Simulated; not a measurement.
# Single-point calculation, with input and output: GeCl₃F

- system: GeCl₃F
- method: RKS PBE0-d3bj/def2-TZVPP

The geometry comes from this level: PBE0-D4/def2-SVP.

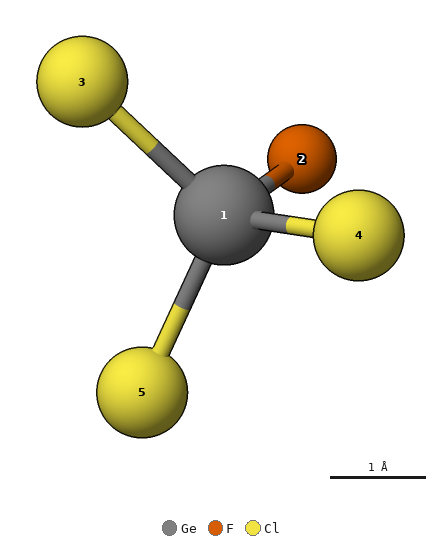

**Figure 1.** The structure as given in the input (ball-and-stick view, seen at a tilt; atoms are numbered from 1 in the order of the input). Sticks mark near contacts.

### Input
```yaml
crystal:
  periodic: [false, false, false]
  atoms:
    - {symbol: Ge, position_ang: [0.000223, -0.000402, 0.047679]}
    - {symbol: F, position_ang: [0.008144, -0.016005, 1.764187]}
    - {symbol: Cl, position_ang: [2.009872, 0.010063, -0.613250]}
    - {symbol: Cl, position_ang: [-1.013110, 1.746127, -0.583488]}
    - {symbol: Cl, position_ang: [-1.005128, -1.739803, -0.615128]}
basis:
  gaussian: {orbitals: def2-TZVPP}
hamiltonian: {xc: {name: PBE0}, dispersion: d3bj}
kpoints: {mp_grid: {grid: [2, 2, 2]}}
output: {forces: true}
```

Run as:
```bash
dft run in.yaml --threads 2 --pin off --events-out ev --progress --plain --max-ram 4352MiB
```

### Log
```
Error: invalid value for `basis.gaussian`: such a run doesn't read kpoints; remove what it names
```

### Outcome

```csv
quantity,value
outcome,refused by the program
hardware,"2 threads of Intel Xeon @ 2.70GHz, 180 GiB of memory available, shared host"
```

### What went wrong

A setting was made wrong on purpose: key. The program refused the input: “invalid value for `basis.gaussian`: such a run doesn't read kpoints; remove what it names”

Time and hardware: the run behind this (5 atoms in its input) lasted 0.05 s of wall time on 2 threads of Intel Xeon at 2.7 GHz. The machine was shared with other jobs. The program was a development build.
